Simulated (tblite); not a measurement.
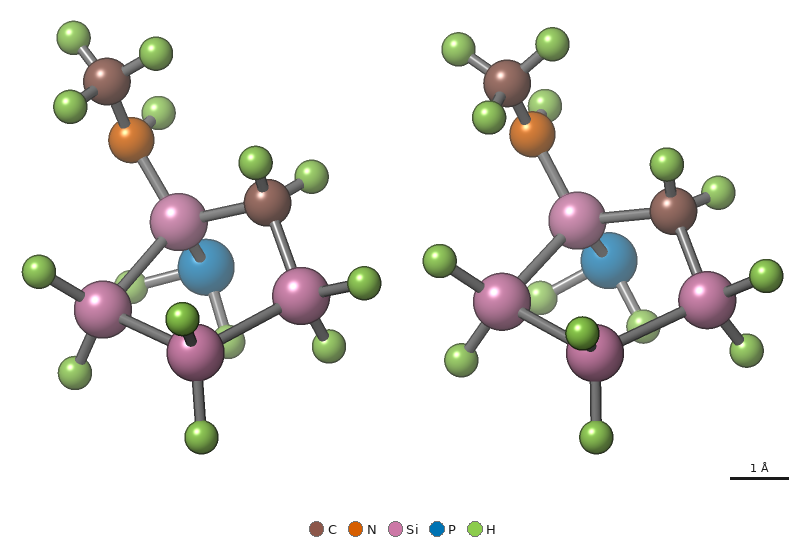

Two geometries of C2H14NPSi4, drawn at one scale. One is the start of a relaxation, the other its converged end. A ball-and-stick model, seen from a free direction.

All numbers below come from GFN2-xTB geometry optimisation, gas phase in tblite. 

Q: Which of the two is the end point?

A: The right one is the relaxed one. The energy falls by 0.455 eV in 97 geometry steps. The largest move after the best rigid fit is that of an H atom, 0.41 Å. Largest moves by element: H 0.41 Å, C 0.19 Å, P 0.18 Å, Si 0.18 Å, N 0.11 Å. Among the contacts that change: C–Si 1.856 → 1.939 Å, C–Si 1.865 → 1.915 Å, N–Si 1.692 → 1.727 Å, H–Si 1.499 → 1.470 Å. Among the angles between lasting bonds that change: Si–N–H 109.1° → 118.8°, Si–C–Si 107.3° → 116.3°, H–Si–H 111.3° → 102.8°. The run took 1.4 s on 1 thread of Arm Neoverse V1, with other jobs on the host.
